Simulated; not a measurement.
# BH2SO (SMILES O[B]S) at UPBE0/aug-cc-pVDZ

Aim: the vertical ionisation energy of BH2SO at UPBE0/aug-cc-pVDZ, from 2 runs. 

The calculation is run with an electronic-structure code.

52 further runs of the same task are left out: 52 set aside as unsound or not needed. Runs told in other sessions of the task aren't counted.

## 1. Starting point

BH2SO: 5 atoms, total charge 0, spin state doublet. SMILES: `O[B]S`. Geometry: relaxed at PBE0-D4/def2-TZVP. This is a higher conformer, about 7 kJ/mol above the lowest found by a separate search.

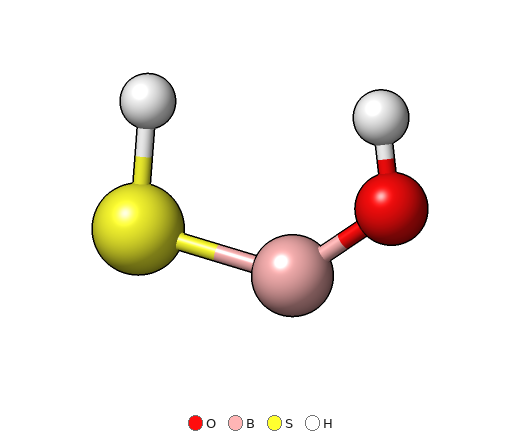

The structure, seen from a chosen angle (oxygen red, boron pink, sulfur yellow, hydrogen white).

## 2. The energy at UPBE0/aug-cc-pVDZ

Contents of in.yaml:

```yaml
crystal:
  periodic: [false, false, false]
  atoms:
    - symbol: O
      position_ang: [-1.294700, -0.054700, -0.435600]
    - symbol: B
      position_ang: [-0.454300, 0.825600, 0.109700]
    - symbol: S
      position_ang: [1.253800, 0.694200, 0.611100]
    - symbol: H
      position_ang: [-0.947100, -0.940000, -0.604700]
    - symbol: H
      position_ang: [1.492100, -0.598600, 0.278200]
basis:
  gaussian: {orbitals: aug-cc-pVDZ}
hamiltonian: {xc: {name: PBE0}}
accuracy: high
magnetization: {spin_polarized: true, initial_magnetization: 1}
output: {orbitals: {seedname: orbitals}}
```

The run is started by

```console
$ dft run in.yaml --threads 1 --pin off --max-ram 2610MiB --events-out events.jsonl --progress --plain --runs-dir runs
```

The log of the run:

```text
Warning: RAYON_NUM_THREADS=1 ignored (pool sized by the plan → 1); use --threads N
Functional definition: PBE0
  name "PBE0"
  parameter a = 0.25
  parameter kappa = 0.804
  parameter beta = 0.06672455060314922
  exchange = (1 - a)*pbe_x(kappa = kappa, mu = beta*pi^2/3) + a*exact_x
  correlation = pbe_c(beta = beta)
1789 factors; integrals over basis functions are off by at most 3.5e-9 eV
mean field evaluation 1: about -13580.4336 eV, gradient 3.4e1 eV
mean field evaluation 2: about -13572.8453 eV, gradient 5.6e1 eV
mean field evaluation 4: about -13584.7397 eV, gradient 1.7e0 eV
mean field evaluation 8: about -13584.8545 eV, gradient 2.7e-1 eV
mean field evaluation 16: about -13584.8550 eV, gradient 9.1e-5 eV
mean field -13584.85497815 eV, -499.2342123015 hartree, gradient 3.3e-8 eV, S^2 0.753430; 0 other end points of the search recorded, 0 dependent functions left out
reference -13584.85498243 eV, -499.2342124590 hartree; 16, 15 occupied and 75, 76 virtual orbitals, 1789 factors
Total energy: -13584.85498243 eV, -499.2342124590 hartree
```

It took 9.6 s on 1 thread of Arm Neoverse V2, shared host; peak memory 0.35 GiB.

## 3. The singlet cation, same level

Contents of in.yaml:

```yaml
crystal:
  periodic: [false, false, false]
  atoms:
    - {symbol: O, position_ang: [-1.294700, -0.054700, -0.435600]}
    - {symbol: B, position_ang: [-0.454300, 0.825600, 0.109700]}
    - {symbol: S, position_ang: [1.253800, 0.694200, 0.611100]}
    - {symbol: H, position_ang: [-0.947100, -0.940000, -0.604700]}
    - {symbol: H, position_ang: [1.492100, -0.598600, 0.278200]}
basis:
  gaussian: {orbitals: aug-cc-pVDZ}
hamiltonian: {xc: {name: PBE0}}
total_charge: 1
output: {orbitals: {seedname: orbitals}}
accuracy: high
```

The run is started by

```console
$ dft run in.yaml --threads 1 --pin off --max-ram 2610MiB --events-out events.jsonl --progress --plain --runs-dir runs
```

The log of the run:

```text
Warning: RAYON_NUM_THREADS=1 ignored (pool sized by the plan → 1); use --threads N
Functional definition: PBE0
  name "PBE0"
  parameter a = 0.25
  parameter kappa = 0.804
  parameter beta = 0.06672455060314922
  exchange = (1 - a)*pbe_x(kappa = kappa, mu = beta*pi^2/3) + a*exact_x
  correlation = pbe_c(beta = beta)
1789 factors; integrals over basis functions are off by at most 3.4e-9 eV
mean field evaluation 1: about -13565.6033 eV, gradient 7.7e1 eV
mean field evaluation 2: about -13502.8880 eV, gradient 1.7e2 eV
mean field evaluation 4: about -13576.1725 eV, gradient 7.6e0 eV
mean field evaluation 8: about -13576.3537 eV, gradient 1.7e-1 eV
mean field evaluation 16: about -13576.3538 eV, gradient 4.3e-6 eV
mean field -13576.35377121 eV, -498.9217987088 hartree, gradient 2.7e-8 eV, S^2 0.000000; 0 other end points of the search recorded, 0 dependent functions left out
reference -13576.35377793 eV, -498.9217989558 hartree; 15, 15 occupied and 76, 76 virtual orbitals, 1789 factors
Total energy: -13576.35377793 eV, -498.9217989558 hartree
```

It took 5.4 s on 1 thread of Arm Neoverse V2, shared host; peak memory 0.24 GiB.

## 4. Results

Level: UPBE0/aug-cc-pVDZ.

```
                                          quantity          value
                       doublet BH2SO: total energy  -499.23421 Eh
 doublet BH2SO: HOMO energy (highest over α and β)       -6.04 eV
  doublet BH2SO: LUMO energy (lowest over α and β)       -1.71 eV
                               doublet BH2SO: ⟨S²⟩          0.753
                      singlet cation: total energy  -498.92180 Eh
                       singlet cation: HOMO energy      -14.65 eV
                       singlet cation: LUMO energy      -10.64 eV
                     singlet cation: HOMO–LUMO gap        4.01 eV
vertical ionisation energy (to the singlet cation)       8.501 eV
```

In words: Removing an electron at fixed nuclei costs 8.50 eV (820 kJ/mol).
